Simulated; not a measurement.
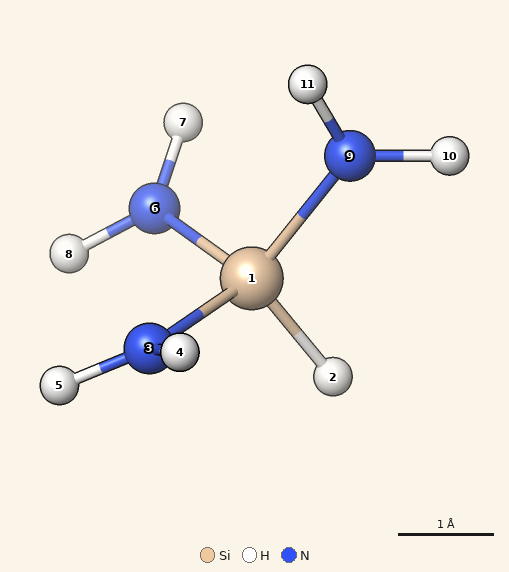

This is the input geometry for a relaxation of SiN₃H₇. A ball-and-stick model, seen from a free direction.

The run prepares the start of a later molecular dynamics calculation, from a guessed geometry.

All numbers below come from an electronic-structure code, RKS PBE-D4/6-31G.

Input file:
```yaml
crystal:
  periodic: [false, false, false]
  atoms:
    - { symbol: Si, position_ang: [0.0, 0.0, 0.0] }
    - { symbol: H, position_ang: [0.0, 0.0, 1.46] }
    - { symbol: "N", position_ang: [1.7163, 0.0, -0.6061] }
    - { symbol: H, position_ang: [2.2145, -0.918, -0.7868] }
    - { symbol: H, position_ang: [2.2175, 0.918, -0.7783] }
    - { symbol: "N", position_ang: [-0.8572, 1.4851, -0.6061] }
    - { symbol: H, position_ang: [-1.8773, 1.43, -0.8888] }
    - { symbol: H, position_ang: [-0.3367, 2.4058, -0.6766] }
    - { symbol: "N", position_ang: [-0.8572, -1.4851, -0.6061] }
    - { symbol: H, position_ang: [-1.3922, -2.1014, 0.0704] }
    - { symbol: H, position_ang: [-0.8219, -1.7344, -1.6357] }
basis:
  gaussian: { orbitals: "6-31G" }
hamiltonian:
  xc: pbe
  dispersion: d4
relax:
  f_tol: 0.02
  max_steps: 40
```

Command:
```bash
dft run input.yaml --threads 1 --pin off --max-ram 2048MiB --backend cpu --events-out ev --progress --plain --runs-dir out
```

### What does the optimiser find from here?

Over 9 geometry steps the energy falls by 15.6 kcal/mol. The largest force component goes from 2.1 to 0.0098 eV/Å. The atom that moves furthest after the best rigid fit is H4 (1.15 Å). Largest moves by element: H 1.15 Å, N 0.19 Å, Si 0.08 Å. Near-neighbour distances that change, for instance: Si1–H2 1.460 → 1.522 Å, Si1–N6 1.819 → 1.764 Å, Si1–N3 1.820 → 1.769 Å, N3–H4 1.060 → 1.016 Å. Bond angles that change, for instance: N3–Si1–N9 109.5° → 123.6°, H2–Si1–N6 109.5° → 122.5°, H2–Si1–N3 109.5° → 102.6°. Among other motions, groups turn about Si1–N3 by about 75°, Si1–N9 by about 25°. Cost: 12 s on 1 thread of AMD EPYC 9R45 96-Core Processor (Zen 5) (shared host), peak memory 0.14 GiB.

History of the run:

| step | E − E(0), kcal/mol | largest force component, eV/Å |
| --- | --- | --- |
| 0 | 0.00 | 2.1094 |
| 1 | -9.73 | 0.8995 |
| 2 | -11.53 | 0.2618 |
| 3 | -12.33 | 0.2358 |
| 4 | -13.17 | 0.4441 |
| 5 | -13.67 | 0.8429 |
| 6 | -15.23 | 0.1454 |
| 7 | -15.50 | 0.0931 |
| 8 | -15.63 | 0.0498 |
| 9 | -15.64 | 0.0098 |

Final geometry:

```xyz
11

Si    0.0164   -0.0662   -0.0480
H     0.1048   -0.3655    1.4413
N     1.7134    0.1350   -0.5034
H     2.4665   -0.2140    0.0825
H     2.0043    0.4483   -1.4255
N    -0.7595    1.3869   -0.6790
H    -1.7624    1.4341   -0.8291
H    -0.2647    2.2706   -0.7488
N    -1.0071   -1.3797   -0.6436
H    -1.1572   -2.2252   -0.1005
H    -1.3488   -1.4244   -1.5999
```

The end point in the same view:

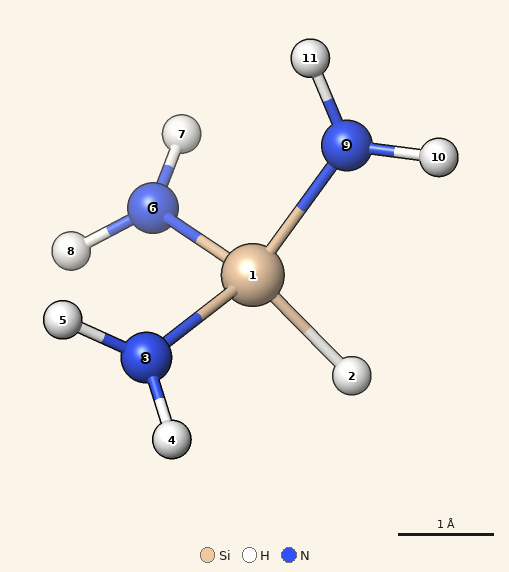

Limits of the set-up: the basis has no polarisation functions, which atoms past neon need.
